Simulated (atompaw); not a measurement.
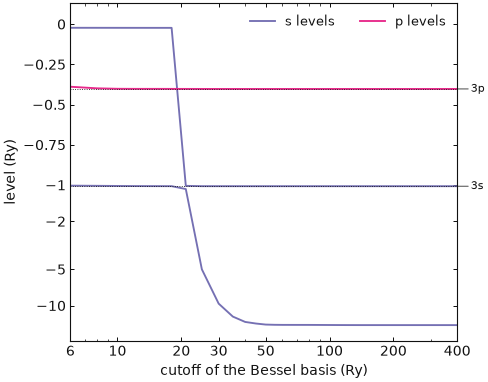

*The pseudo-atom Hamiltonian at the reference potential is diagonalised in spherical Bessel functions (20 bohr box) up to the cutoff. Curves: the lowest levels of each channel that holds a bound state. Dotted lines: the all-electron valence levels.*

- Ghost states: ghost state below the valence levels: s at -197.4 eV. A ghost is a state of the pseudo-atom that lies below a valence level of its channel, or is bound in a channel without one, and matches no all-electron valence level; bound levels above the valence ones can be real empty states. In Ry: s -14.51.
- All-electron valence levels: 3s: -1.02 Ry; 3p: -0.40 Ry.
- Onset of the ghost: the lowest s curve lies clearly below the lowest valence level of its channel from about 25 Ry on and ends at -14.51 Ry.

## Run report: P, pseudopotential generation

- system: phosphorus (P, Z = 15), core [Ne], reference valence 3s2 3p3, valence charge 5.
- method: PAW (atompaw) potential, PBEsol, scalar-relativistic, made with atompaw 4.2.0.5

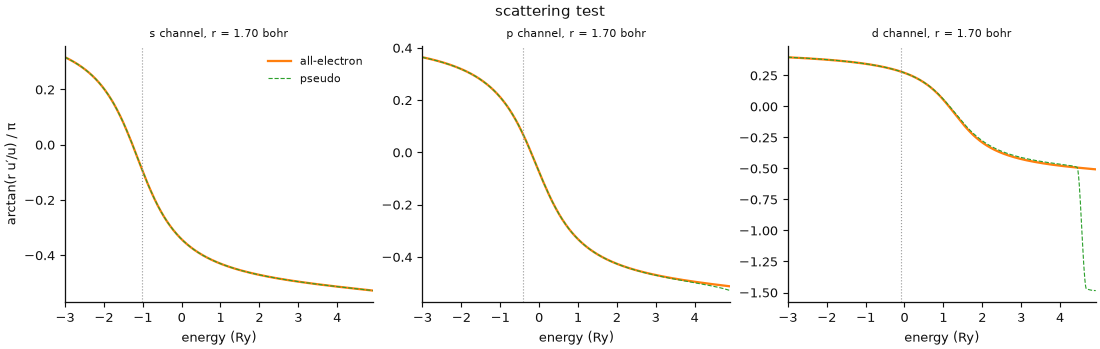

*Unwrapped phase arctan(r u′/u) in units of π against energy, all-electron (solid) and pseudo (dashed); the pseudo phase is matched to the all-electron one at the reference energy. Here u = r R(r). A near-vertical step is a level narrower than the spacing of the points behind the curves. The dotted line marks the reference energy of the channel.*

- Ghost states: Going away from the reference energies, the phases part by more than π/2 in: d at about 4.6 Ry (above its reference energy, pseudo phase lower). Such a step is either a state that only one of the two atoms has or an ordinary level shifted in energy. The separate test gives: ghost state below the valence levels: s at -197.4 eV. The bound ghosts lie below the range of the plot.
- First channel to depart above its reference energy: the d channel: its phase error passes 0.05 rad 4.6 Ry above its reference energy, against 5.3 Ry for p.
- Range over which the phases agree within 0.05 rad: s: over the whole range drawn; p: up to about 4.9 Ry; d: up to about 4.5 Ry.

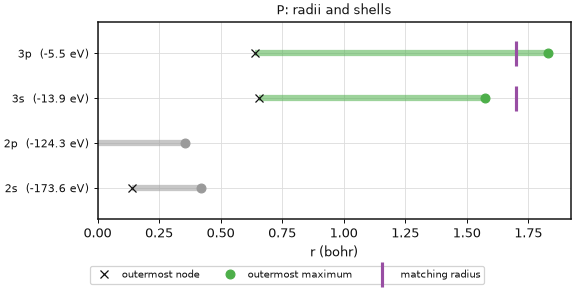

*Outer shells of the all-electron reference atom: each bar runs from the outermost node (or the nucleus) to the outermost maximum of u(r); the tick is the radius chosen for the pseudo-wave. Shells without a tick have no pseudo-wave of their own. Levels, nodes and maxima are from ld1.x, scalar-relativistic.*

- Radii against the shells: 3s: 1.70 bohr, outside the maximum; 3p: 1.70 bohr, between node and maximum.

These pictures come from the run below.

**The input**
```
P 15
GGA-PBESOL scalarrelativistic loggrid 1500 logderivrange -3 5 201
3 3 0 0 0 0
3 1 3
0 0 0
c
c
v
c
v
2
1.70 1.30 1.25 1.70
y
-0.7
n
y
0.65
n
y
-0.1
n
custom polynom vanderbiltortho sinc
3 1 troulliermartins
1.70
1.70
1.70
1.70
1.45
```

The lines that ask for output files, and the closing END, are left off the end of the input.

Run as:
```bash
atompaw < P.input > P.log
```

**Output**
```
 Completed calculations for P (AE)

 Exchange-correlation type: GGA, Perdew-Burke-Ernzerhof modified (PBEsol)

 Radial integration grid is logarithmic
 r0 =   5.3031253E-04 h =   7.9546880E-03   n =      1500 rmax =   8.0000000E+01

 Scalar relativistic calculation

 AEatom converged in  31 iterations
   nz     =  15.00
   delta  =       4.962942963954E-17

 All Electron Orbital energies:
  n  l      occupancy      energy
  1  0      2.0000000E+00 -1.5289727E+02
  2  0      2.0000000E+00 -1.2757081E+01
  3  0      2.0000000E+00 -1.0228961E+00
  2  1      6.0000000E+00 -9.1381529E+00
  3  1      3.0000000E+00 -4.0275382E-01

 Total energy
   Total                    :     -682.62685302615523

 ---
 Completed calculations for P (SC)

 Exchange-correlation type: GGA, Perdew-Burke-Ernzerhof modified (PBEsol)

 Radial integration grid is logarithmic
 r0 =   5.3031253E-04 h =   7.9546880E-03   n =      1500 rmax =   8.0000000E+01

 Scalar relativistic calculation

 SCatom converged in   4 iterations
   nz     =  15.00
   delta  =       2.335514377882E-17

 Valence Electron Orbital energies:
  n  l      occupancy      energy
   3  0      2.0000000E+00 -1.0228961E+00
   3  1      3.0000000E+00 -4.0275382E-01

 Total energy
   Total                    :     -682.62685302636078
   Valence                  :      -53.92592553542734

 PAW parameters:
       lmax =            2
         rc =    1.7017424446380727
        irc =         1016
   rc_shape =    1.3087263858286604
    rc_vloc =    1.2576747230700704
    rc_core =    1.7017424446380727
   Vloc: Norm-conserving Troullier-Martins with l= 3;e=   1.0000E+00
   Projector type: polynomial pseudization + Vanderbilt ortho.
   Sinc^2 compensation charge shape zeroed at   1.3087E+00

 Number of basis functions     5
 No.   n  nodes  l      Energy         Cp coeff         Occ
  1    3    2    0   -0.1022896E+01  0.4253556E+04  0.2000000E+01
  2  999    3    0   -0.7000000E+00  0.2044838E+04  0.0000000E+00
  3    3    1    1   -0.4027538E+00  0.9912280E+03  0.3000000E+01
  4  999    2    1    0.6500000E+00  0.2244439E+03  0.0000000E+00
  5  999    0    2   -0.1000000E+00 -0.3132493E+02  0.0000000E+00

 Eigenvalues of overlap operator (in the basis of projectors):
    1        3.48442976E-01
    2        1.25860472E+00
    3        8.37070962E+02
    4        5.65845785E+03
    5        2.41276989E+04

 Orbital leakage outside PAW augmentation regions
   orb  is_core?  %out_of_sphere
   1 0    T           0.00
   2 0    T           0.04
   3 0    F          55.71
   2 1    T           0.08
   3 1    F          72.16

 Summary of PAW energies
   Total valence energy     :    -53.92593886967381
   Smooth energy            :     18.63666544618672
   One center               :    -72.56260431586054
   Smooth kinetic           :      4.47893909849138
   Vloc energy              :     -0.71257338191272
   Smooth exch-corr         :     -3.14328486975608
   One-center xc            :    -41.62488553024343

  Detected negative values for pseudo core + nhat
    which may cause trouble
  Please try reducing rc_core and or adjusting compensation charge shape
```

**Results in brief**

- outcome: generated, with a ghost state
- cutoffs needed: 25 Ry and 30 Ry (the cutoffs, on a coarse ladder, from which the occupation-weighted sum of valence levels, in a spherical-Bessel basis at the reference potential, stays within 10 and 1 mRy of its value at 400 Ry); ghost states and empty shells don't enter this sum
- ghost test: ghost state below the valence levels: s at -197.4 eV (spherical-Bessel basis up to 400 Ry, 20 bohr box)
- lowest eigenvalue of the overlap operator S in a Bessel basis (separate test): 0.12 (s channel)
- overlap eigenvalues printed by atompaw (projector basis): 0.348, 1.26, 837, 5.66e+03, 2.41e+04
- warning: the pseudo core plus compensation charge is negative at some radii, so no UPF file was written
- share of each valence orbital outside the PAW sphere: 3s 56 %, 3p 72 %
- range over which the phases arctan(r u′/u) at the test radius agree within 0.05 rad (a looser test near the poles than one of phase shifts): s: over the whole range computed; p: up to about 4.9 Ry; d: up to about 4.5 Ry
- valence energy, all-electron and PAW: −53.9259 and −53.9259 Ry
- hardware: 1 CPU thread, shared host
- wall time: 1.7 s

**Notes**

The potential has a bound ghost state, so it can't be used as it stands.
